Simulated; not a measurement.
# ReS: a scan of the volume

Aim, for ReS: follow energy and moments against volume.

Computed with an electronic-structure code (DFT PBE, scalar-relativistic, plane waves, PAW, unless a step's input says otherwise).

**1. Starting point**

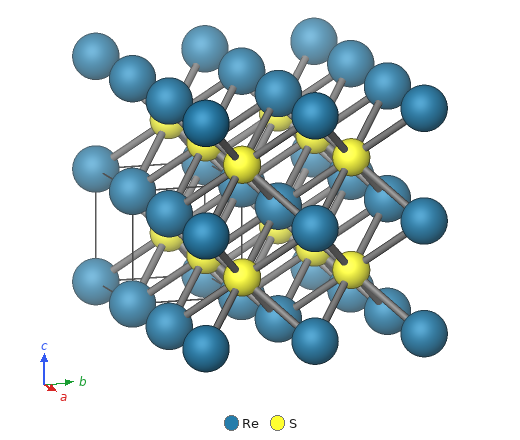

Start, viewed slightly off an axis; rhenium blue, sulfur yellow. 3×2×2 cells are drawn. Atoms on the faces are drawn again on the opposite ones.

As a file:

```xyz
2
Lattice="2.9755 0.0000 0.0000 0.0000 2.9755 0.0000 0.0000 0.0000 2.9755" Properties=species:S:1:pos:R:3 pbc="T T T"
Re    0.0000    0.0000    0.0000
S     1.4878    1.4878    1.4878
```

This cell was relaxed beforehand with the same method: volume 13.17 Å³/atom, gap on the mesh none (metal).

This is a hypothetical structure, made by putting the elements on a prototype's sites.

**2. V/V0 = 1.06, start: large parallel starting moments**

input.yaml reads:

```yaml
crystal:
  lattice:
    - [3.0338833829, 0.0, 0.0]
    - [0.0, 3.0338833829, 0.0]
    - [0.0, 0.0, 3.0338833829]
  atoms:
    - { symbol: Re, position: [0.0, 0.0, 0.0], spin: 3.5 }
    - { symbol: S, position: [0.5, 0.5, 0.5] }
basis:
  ecutwfc: 420
kpoints:
  mp_grid: { grid: [14, 14, 14] }
hamiltonian:
  xc: pbe
scf:
  occupations: { method: gaussian, width: 0.1 }
output:
  forces: true
  stress: true
  eigenvalues: true
  populations: true
magnetization:
  spin_polarized: true
```

Launch:

```bash
> dft run input.yaml --threads 1 --pin off --max-ram 2560MiB --backend cpu --events-out ev --progress --plain --runs-dir out
```

The program printed:

```text
Warning: RAYON_NUM_THREADS=1 ignored (pool sized by the plan → 1); use --threads N
Engine: dft, x86_64-unknown-linux-gnu
Pseudopotentials: kind: paw
Pseudopotential: Re, paw, valence charge 15, recommended cutoff 420 eV (normal), Re.paw
Pseudopotential: S, paw, valence charge 6, recommended cutoff 420 eV (normal), S.paw
Functional definition: PBE
  parameter kappa = 0.804
  parameter beta = 0.06672455060314922
  exchange = pbe_x(kappa = kappa, mu = beta*pi^2/3)
  correlation = pbe_c(beta = beta)
Crystal: 2 atoms, lattice volume = 27.925 Å³
Basis set: ecut = 420 eV, 515 PW (Γ), exchange–correlation on 48×48×48 points (8 copies of the dense FFT grid, shifted against one another)
Bands: 17, of which v1, the nominal top of the filled ones, is band 11 counted from 1 (10 counted from 0)
Symmetry: 48 space group operations
Space group: Pm-3m (ITA 221), of the structure as read, at distance tolerance 3.0e-5 Å
Magnetic group: BNS 221.92 (UNI 1594), of the structure as read, at distance tolerance 3.0e-5 Å
k-points: 120 of 2744
Non-local potential: Re, projectors of the file, l = 0: 3, l = 1: 2, l = 2: 2, l = 3: 1
Non-local potential: S, projectors of the file, l = 0: 2, l = 1: 2, l = 2: 2
PAW form: soft (Blöchl's): semilocal exchange-correlation on the pseudo side does not see the compensation charge
PAW one-centre angular grid: Re, 590 points (default); XC on 64 Gauss nodes
PAW one-centre angular grid: S, 110 points (default); XC on 64 Gauss nodes
Initial density: superposition of atomic densities (chi_scale 0.1, normalization cell)
Starting moments: Σ|m| = 3.5 μB on 1 of 2 sites
Initial wavefunctions: pseudopotential atomic-orbital guess
Functional: x = pbe(κ = 0.804, μ = 0.2195149727645171), c = pbe(β = 0.06672455060314922)
iter 1 solved again at ethr=1.37e-3 eV; its pass at ethr=3.10e-3 eV (dr2=2.87e-1 eV) is discarded
SCF iter   1: F=—  HF=-11769.693923 eV  |F-HF|=—  |Δ(HF+E_count)|=         —  Δρ=9.51e-2 (↑9.51e-2 ↓7.74e-2)  dr2=2.91e-1  dr2_m=1.85e0  M=0.617 μB ∫|m|=0.676 μB  β_m=0.30  ethr=1.37e-3  ⟨swp⟩=1.0  Hψ=27900  notcnv=0
Mixer restart at iter 1: flushing history
preconditioner: auto → none  [metal: Δε(μ)=0.011 eV  Ē_g=11.538 eV  σ=0.100 eV  W_gap=0.06  n_scr=6 (ndim 8)  ℏωp=25.3 eV  f_vac=0.000  D(μ)=1.38/eV (n_scr^D=18)  sad-step TF]
SCF iter   2: F=—  HF=-11769.380486 eV  |F-HF|=—  |Δ(HF+E_count)|=   3.13e-1  Δρ=6.92e-2 (↑6.92e-2 ↓5.84e-2)  dr2=1.31e-1  dr2_m=1.01e0  M=0.498 μB ∫|m|=0.547 μB  β_m=0.65  ethr=1.37e-3  ⟨swp⟩=2.0  Hψ=5227  notcnv=0
SCF iter   3: F=—  HF=-11769.182089 eV  |F-HF|=—  |Δ(HF+E_count)|=   1.98e-1  Δρ=8.93e-3 (↑8.93e-3 ↓4.89e-3)  dr2=3.62e-2  dr2_m=8.76e-3  M=0.073 μB ∫|m|=0.097 μB  β_m=0.55  ethr=6.23e-4  ⟨swp⟩=2.5  Hψ=8782  notcnv=0  defer=176
SCF iter   4: F=—  HF=-11769.171560 eV  |F-HF|=—  |Δ(HF+E_count)|=   1.05e-2  Δρ=3.65e-3 (↑2.35e-3 ↓3.65e-3)  dr2=1.14e-3  dr2_m=2.19e-3  M=0.038 μB ∫|m|=0.057 μB  β_m=0.77  ethr=1.72e-4  ⟨swp⟩=2.1  Hψ=6742  notcnv=0  defer=253
SCF iter   5: F=—  HF=-11769.173923 eV  |F-HF|=—  |Δ(HF+E_count)|=   2.36e-3  Δρ=1.16e-3 (↑9.26e-4 ↓1.16e-3)  dr2=3.42e-5  dr2_m=2.70e-4  M=0.012 μB ∫|m|=0.020 μB  β_m=0.89  ethr=5.45e-6  ⟨swp⟩=2.5  Hψ=6851  notcnv=0  defer=196
SCF iter   6: F=—  HF=-11769.174152 eV  |F-HF|=—  |Δ(HF+E_count)|=   2.30e-4  Δρ=2.42e-4 (↑2.42e-4 ↓2.08e-4)  dr2=1.77e-5  dr2_m=8.53e-6  M=0.002 μB ∫|m|=0.003 μB  β_m=0.84  ethr=1.63e-7  ⟨swp⟩=2.1  Hψ=6710  notcnv=0  defer=199
SCF iter   7: F=—  HF=-11769.174148 eV  |F-HF|=—  |Δ(HF+E_count)|=   4.30e-6  Δρ=6.44e-5 (↑6.44e-5 ↓4.67e-5)  dr2=4.21e-6  dr2_m=2.21e-7  M=-0.000 μB ∫|m|=0.000 μB  β_m=0.91  ethr=8.45e-8  ⟨swp⟩=2.0  Hψ=6466  notcnv=0  defer=199
SCF iter   8: F=—  HF=-11769.174149 eV  |F-HF|=—  |Δ(HF+E_count)|=   1.14e-6  Δρ=3.81e-6 (↑3.81e-6 ↓2.93e-6)  dr2=5.40e-9  dr2_m=2.04e-9  M=-0.000 μB ∫|m|=0.000 μB  β_m=0.95  ethr=2.01e-8  ⟨swp⟩=2.4  Hψ=5677  notcnv=0  defer=201
SCF iter   9: F=—  HF=-11769.174149 eV  |F-HF|=—  |Δ(HF+E_count)|=   2.33e-9  Δρ=1.04e-6 (↑1.02e-6 ↓1.04e-6)  dr2=1.96e-9  dr2_m=2.72e-11  M=0.000 μB ∫|m|=0.000 μB  β_m=0.98  ethr=2.57e-11  ⟨swp⟩=2.0  Hψ=6545  notcnv=0  defer=201
SCF iter  10: F=-11769.174149 eV  HF=-11769.174149 eV  |F-HF|=2.58e-10  |Δ(HF+E_count)|=  3.42e-10  Δρ=3.78e-7 (↑3.65e-7 ↓3.78e-7)  dr2=2.79e-10  dr2_m=1.54e-12  M=-0.000 μB ∫|m|=0.000 μB  ethr=9.34e-12  ⟨swp⟩=4.9  Hψ=14104  notcnv=0
SCF 1 converged in 10 iterations: F = -11769.174149 eV  dr2 = 2.79e-10
WARN: the starting moments were not kept: the SCF closed with an absolute magnetisation of 9.8e-7 μB, where they sum to 3.5 μB in size (1 site). That is at most 0.1 of that sum. Measured as dr2_m measures the in/out step, that magnetisation stands 1.5e-13 eV from none, at or under the dr2_threshold of 1.0e-7 eV: it is no larger than a step whose dr2_m would equal this threshold. The system may hold no moment; this SCF shows only that its start led to no more than that. To try another start: raise the starting moments (crystal.atoms[].spin, magnetization.per_species, magnetization.initial_magnetization, or on a non-collinear deck that types none of these the spinor_matrix: blocks that start its atoms; where the total moment is fixed, keep their sum and leave initial_magnetization as it is; typed ones take the place of any that the run laid by itself, positive ones on a crystal's lanthanoids without a Hubbard term where scf.initial_density.shell_occupations: [] is typed) or, if the notice of its spin-set hold's release reads "site moments contracting" or "site moments show no strong build", lengthen the hold (scf.mixing.spin_hold: { on: { confirm: 4 } }). Each may lead to a state that holds a moment. A second SCF, from the converged charge density, with the starting moments and any scf.initial_density.shell_occupations laid on it anew, would have followed, and was not run: the deck does not ask for one (magnetization.retry_lost_moments is false, the default). To let it run, set magnetization.retry_lost_moments: true and run the deck again, where that key's refused combinations let it; where memory then withholds it, that run's warning says so.
SCF converged after 10 iterations
Magnetization: -0.0000 μB (10.5000 up, 10.5000 down)
Absolute magnetization: 0.0000 μB (∫|ρ↑−ρ↓|, with the PAW one-centre terms)
Spin contamination: 0.0000 ħ² per cell (⟨S²⟩ above its minimum at these occupations)
Per-site moments (μB) at R_I (Å): [(2.2742605615360893e-8, 1.0838107837057345), (-3.1349594102601623e-7, 1.0838107837057345)]
Free energy (F): -11769.174149 eV
Harris-Foulkes:  -11769.174149 eV  (|F-HF|=2.58e-10)
Internal energy: -11769.166674 eV  (E = F + TS)
E sigma→0 (E₀):  -11769.170412 eV
Entropy (-TS):   -0.007475 eV (-3.738 meV/atom)
Fermi energy:    19.422618 eV
--- Per-component energies (eV) ---
  E_band       = -85.168950
  E_kinetic    = 647.592306
  E_local      = -999.622023  (includes V_loc(G=0)·N_el)
  E_nonlocal   = 79.356729
  E_hartree    = 363.286761
  E_xc         = -500.194140
  E_vxc        = -390.833561  (∫ρ·V_xc dr)
  E_paw        = -9259.636833  (= ΣΔE_a)
  E_vpaw       = -148.235366  (= ΣTr[D̂ρ^β])
  E_aug_tail   = -0.000075  (compensation charges beyond the density's cutoff)
  E_ewald      = -2099.949399
  E_smearing   = -0.007475  (= −TS)
  E_closure    = 0.000000  (closes the sum)
  Σ components = -11769.174149   (vs F -11769.174149, Δ=0.00e0)
--- Forces (eV/Å), atoms counted from 1 ---
  atom   1  Re    -0.00000000     0.00000000     0.00000000
  atom   2  S      0.00000000     0.00000000     0.00000000
  max |Σ_I F_I| component: 5.65e-30 eV/Å
--- Stress (GPa, compression-positive) ---
      -12.729617       0.000000       0.000000
        0.000000     -12.729617       0.000000
        0.000000       0.000000     -12.729617
  P = ⅓ Tr σ = -12.7296 GPa (-127.296 kbar)
--- Band table (eV; the first three rows and the last of 240) ---
  k-point 0 ↑: bands = ["-61.0574", "-22.8637", "-22.8637", "-22.8637", "2.0339", "14.6050", "14.6050", "16.5606", "16.5606", "16.5606", "19.4689", "19.4689", "19.4689", "20.9979", "28.3893", "28.3893", "35.3221"]
  k-point 1 ↑: bands = ["-61.0569", "-22.8772", "-22.8626", "-22.8626", "2.1099", "14.3431", "14.6486", "16.4048", "16.4048", "16.5284", "19.4918", "19.6603", "19.6603", "21.4031", "28.0863", "28.5639", "34.2417"]
  k-point 2 ↑: bands = ["-61.0554", "-22.9145", "-22.8593", "-22.8593", "2.3327", "13.5292", "14.7748", "16.0373", "16.0373", "16.7638", "19.5569", "20.1403", "20.1403", "22.2823", "27.3283", "29.0811", "32.6357"]
  k-point 119 ↓: bands = ["-61.0261", "-23.0601", "-23.0601", "-23.0601", "6.5150", "10.7702", "10.7702", "10.7702", "21.4978", "21.4978", "21.4978", "21.5971", "21.5971", "23.7572", "23.7572", "23.7572", "27.5552"]
--- Löwdin populations: 2 sites ---
  site symbol       q [e]    m [muB]
     0     Re     14.7481     0.0000
     1      S      5.9566    -0.0000
  spilling = 0.014064 (of n_electrons = 21.000000)
```

It took 16 s on 1 thread of Intel Xeon at 2.50GHz (Skylake/Cascade Lake), shared host; peak memory 0.41 GiB.

This run gives -5884.5852 eV/atom at zero smearing, pressure -12.73 GPa and no gap on the mesh. The moments have vanished. The log warns that the starting moments were lost.

**3. V/V0 = 1.12, start: large parallel starting moments**

input.yaml: that of step 2 with these lines changed.

```diff
@@ -2,5 +2,5 @@
   lattice:
-    - [3.0338833829, 0.0, 0.0]
-    - [0.0, 3.0338833829, 0.0]
-    - [0.0, 0.0, 3.0338833829]
+    - [3.0900791408, 0.0, 0.0]
+    - [0.0, 3.0900791408, 0.0]
+    - [0.0, 0.0, 3.0900791408]
   atoms:
```

Launch:

```bash
> dft run input.yaml --threads 1 --pin off --max-ram 2560MiB --backend cpu --events-out ev --progress --plain --runs-dir out
```

The program printed:

```text
Warning: RAYON_NUM_THREADS=1 ignored (pool sized by the plan → 1); use --threads N
[... 9 set-up lines as earlier in the session ...]
Crystal: 2 atoms, lattice volume = 29.506 Å³
Basis set: ecut = 420 eV, 587 PW (Γ), exchange–correlation on 48×48×48 points (8 copies of the dense FFT grid, shifted against one another)
Bands: 17, of which v1, the nominal top of the filled ones, is band 11 counted from 1 (10 counted from 0)
[... 1 set-up line as earlier in the session ...]
Space group: Pm-3m (ITA 221), of the structure as read, at distance tolerance 3.1e-5 Å
Magnetic group: BNS 221.92 (UNI 1594), of the structure as read, at distance tolerance 3.1e-5 Å
k-points: 120 of 2744
[... 6 set-up lines as earlier in the session ...]
Starting moments: Σ|m| = 3.5 μB on 1 of 2 sites
[... 2 set-up lines as earlier in the session ...]
iter 1 solved again at ethr=1.34e-3 eV; its pass at ethr=3.10e-3 eV (dr2=2.81e-1 eV) is discarded
SCF iter   1: F=—  HF=-11769.509351 eV  |F-HF|=—  |Δ(HF+E_count)|=         —  Δρ=8.97e-2 (↑8.97e-2 ↓7.28e-2)  dr2=2.85e-1  dr2_m=1.73e0  M=0.695 μB ∫|m|=0.768 μB  β_m=0.30  ethr=1.34e-3  ⟨swp⟩=1.0  Hψ=27866  notcnv=0
Mixer restart at iter 1: flushing history
preconditioner: auto → none  [metal: Δε(μ)=0.007 eV  Ē_g=11.064 eV  σ=0.100 eV  W_gap=0.04  n_scr=6 (ndim 8)  ℏωp=24.6 eV  f_vac=0.000  D(μ)=1.25/eV (n_scr^D=6)  sad-step TF]
SCF iter   2: F=—  HF=-11769.203134 eV  |F-HF|=—  |Δ(HF+E_count)|=   3.06e-1  Δρ=6.47e-2 (↑6.47e-2 ↓5.42e-2)  dr2=1.31e-1  dr2_m=9.25e-1  M=0.602 μB ∫|m|=0.660 μB  β_m=0.65  ethr=1.34e-3  ⟨swp⟩=2.0  Hψ=5188  notcnv=0
SCF iter   3: F=—  HF=-11769.006340 eV  |F-HF|=—  |Δ(HF+E_count)|=   1.97e-1  Δρ=1.01e-2 (↑1.01e-2 ↓6.43e-3)  dr2=2.68e-2  dr2_m=1.60e-2  M=0.168 μB ∫|m|=0.193 μB  β_m=0.55  ethr=6.26e-4  ⟨swp⟩=2.5  Hψ=8742  notcnv=0  defer=189
SCF iter   4: F=—  HF=-11768.998783 eV  |F-HF|=—  |Δ(HF+E_count)|=   7.56e-3  Δρ=4.91e-3 (↑3.40e-3 ↓4.91e-3)  dr2=1.34e-3  dr2_m=4.56e-3  M=0.109 μB ∫|m|=0.128 μB  β_m=0.78  ethr=1.28e-4  ⟨swp⟩=2.0  Hψ=6516  notcnv=0  defer=210
SCF iter   5: F=—  HF=-11769.001974 eV  |F-HF|=—  |Δ(HF+E_count)|=   3.19e-3  Δρ=1.77e-3 (↑1.77e-3 ↓1.63e-3)  dr2=1.29e-4  dr2_m=7.50e-4  M=0.044 μB ∫|m|=0.052 μB  β_m=0.89  ethr=6.38e-6  ⟨swp⟩=2.5  Hψ=6954  notcnv=0  defer=197
SCF iter   6: F=—  HF=-11769.002365 eV  |F-HF|=—  |Δ(HF+E_count)|=   3.90e-4  Δρ=4.50e-4 (↑4.50e-4 ↓4.39e-4)  dr2=4.87e-5  dr2_m=4.12e-5  M=0.009 μB ∫|m|=0.011 μB  β_m=0.87  ethr=6.13e-7  ⟨swp⟩=2.0  Hψ=6654  notcnv=0  defer=204
SCF iter   7: F=—  HF=-11769.002366 eV  |F-HF|=—  |Δ(HF+E_count)|=   1.70e-6  Δρ=1.25e-4 (↑9.95e-5 ↓1.25e-4)  dr2=1.96e-5  dr2_m=7.58e-7  M=-0.001 μB ∫|m|=0.001 μB  β_m=0.91  ethr=2.32e-7  ⟨swp⟩=2.0  Hψ=6564  notcnv=0  defer=217
SCF iter   8: F=—  HF=-11769.002370 eV  |F-HF|=—  |Δ(HF+E_count)|=   4.28e-6  Δρ=8.34e-6 (↑5.54e-6 ↓8.34e-6)  dr2=6.17e-9  dr2_m=1.16e-8  M=-0.000 μB ∫|m|=0.000 μB  β_m=0.96  ethr=9.35e-8  ⟨swp⟩=2.4  Hψ=5701  notcnv=0  defer=218
SCF iter   9: F=—  HF=-11769.002370 eV  |F-HF|=—  |Δ(HF+E_count)|=   1.40e-9  Δρ=1.44e-6 (↑1.44e-6 ↓9.81e-7)  dr2=2.28e-9  dr2_m=8.92e-11  M=-0.000 μB ∫|m|=0.000 μB  β_m=0.96  ethr=2.94e-11  ⟨swp⟩=2.0  Hψ=6695  notcnv=0  defer=214
SCF iter  10: F=-11769.002370 eV  HF=-11769.002370 eV  |F-HF|=6.51e-10  |Δ(HF+E_count)|=   1.11e-9  Δρ=6.57e-7 (↑6.57e-7 ↓5.04e-7)  dr2=7.29e-10  dr2_m=6.45e-12  M=-0.000 μB ∫|m|=0.000 μB  ethr=1.08e-11  ⟨swp⟩=4.9  Hψ=13920  notcnv=0
SCF 1 converged in 10 iterations: F = -11769.002370 eV  dr2 = 7.29e-10
WARN: the starting moments were not kept: the SCF closed with an absolute magnetisation of 4.6e-6 μB, where they sum to 3.5 μB in size (1 site). That is at most 0.1 of that sum. Measured as dr2_m measures the in/out step, that magnetisation stands 3.6e-12 eV from none, at or under the dr2_threshold of 1.0e-7 eV: it is no larger than a step whose dr2_m would equal this threshold. The system may hold no moment; this SCF shows only that its start led to no more than that. To try another start: raise the starting moments (crystal.atoms[].spin, magnetization.per_species, magnetization.initial_magnetization, or on a non-collinear deck that types none of these the spinor_matrix: blocks that start its atoms; where the total moment is fixed, keep their sum and leave initial_magnetization as it is; typed ones take the place of any that the run laid by itself, positive ones on a crystal's lanthanoids without a Hubbard term where scf.initial_density.shell_occupations: [] is typed) or, if the notice of its spin-set hold's release reads "site moments contracting" or "site moments show no strong build", lengthen the hold (scf.mixing.spin_hold: { on: { confirm: 4 } }). Each may lead to a state that holds a moment. A second SCF, from the converged charge density, with the starting moments and any scf.initial_density.shell_occupations laid on it anew, would have followed, and was not run: the deck does not ask for one (magnetization.retry_lost_moments is false, the default). To let it run, set magnetization.retry_lost_moments: true and run the deck again, where that key's refused combinations let it; where memory then withholds it, that run's warning says so.
SCF converged after 10 iterations
Magnetization: -0.0000 μB (10.5000 up, 10.5000 down)
Absolute magnetization: 0.0000 μB (∫|ρ↑−ρ↓|, with the PAW one-centre terms)
Spin contamination: 0.0000 ħ² per cell (⟨S²⟩ above its minimum at these occupations)
Per-site moments (μB) at R_I (Å): [(-2.9617852407263714e-6, 1.1038859022003416), (6.729666481339825e-7, 1.1038859022003416)]
Free energy (F): -11769.002370 eV
Harris-Foulkes:  -11769.002370 eV  (|F-HF|=6.51e-10)
Internal energy: -11768.992069 eV  (E = F + TS)
E sigma→0 (E₀):  -11768.997220 eV
Entropy (-TS):   -0.010302 eV (-5.151 meV/atom)
Fermi energy:    18.113433 eV
--- Per-component energies (eV) ---
  E_band       = -108.452459
  E_kinetic    = 643.463328
  E_local      = -1049.825393  (includes V_loc(G=0)·N_el)
  E_nonlocal   = 79.815750
  E_hartree    = 377.433329
  E_xc         = -498.566920
  E_vxc        = -388.677583  (∫ρ·V_xc dr)
  E_paw        = -9259.552084  (= ΣΔE_a)
  E_vpaw       = -148.094372  (= ΣTr[D̂ρ^β])
  E_aug_tail   = -0.000074  (compensation charges beyond the density's cutoff)
  E_ewald      = -2061.760005
  E_smearing   = -0.010302  (= −TS)
  E_closure    = -0.000000  (closes the sum)
  Σ components = -11769.002370   (vs F -11769.002370, Δ=0.00e0)
--- Forces (eV/Å), atoms counted from 1 ---
  atom   1  Re    -0.00000000     0.00000000     0.00000000
  atom   2  S      0.00000000     0.00000000    -0.00000000
  max |Σ_I F_I| component: 6.90e-30 eV/Å
--- Stress (GPa, compression-positive) ---
      -21.513157       0.000000       0.000000
       -0.000000     -21.513157      -0.000000
        0.000000      -0.000000     -21.513157
  P = ⅓ Tr σ = -21.5132 GPa (-215.132 kbar)
--- Band table (eV; the first three rows and the last of 240) ---
  k-point 0 ↑: bands = ["-62.3210", "-24.1228", "-24.1228", "-24.1228", "1.2692", "13.7186", "13.7186", "15.3684", "15.3684", "15.3684", "18.1932", "18.1932", "18.1932", "19.2041", "27.0162", "27.0162", "33.7214"]
  k-point 1 ↑: bands = ["-62.3206", "-24.1336", "-24.1219", "-24.1219", "1.3388", "13.4282", "13.7587", "15.2304", "15.2304", "15.3485", "18.2135", "18.3659", "18.3659", "19.6190", "26.7445", "27.1801", "32.5985"]
  k-point 2 ↑: bands = ["-62.3195", "-24.1634", "-24.1193", "-24.1193", "1.5426", "12.5752", "13.8745", "14.9011", "14.9011", "15.6048", "18.2714", "18.8036", "18.8036", "20.5026", "26.0578", "27.6557", "31.0254"]
  k-point 119 ↓: bands = ["-62.2973", "-24.2826", "-24.2826", "-24.2826", "5.3231", "10.0042", "10.0042", "10.0042", "20.1184", "20.1184", "20.2534", "20.2534", "20.2534", "22.0883", "22.0883", "22.0883", "25.6404"]
--- Löwdin populations: 2 sites ---
  site symbol       q [e]    m [muB]
     0     Re     14.7185    -0.0000
     1      S      6.0034     0.0000
  spilling = 0.013243 (of n_electrons = 21.000000)
```

Run time: 16 s. Hardware: 1 thread of Intel Xeon at 2.50GHz (Skylake/Cascade Lake), shared host; peak memory 0.41 GiB.

This run gives -5884.4986 eV/atom at zero smearing, pressure -21.51 GPa and no gap on the mesh. The moments have vanished. The log warns that the starting moments were lost.

(Part 1 of 2 ends here.)
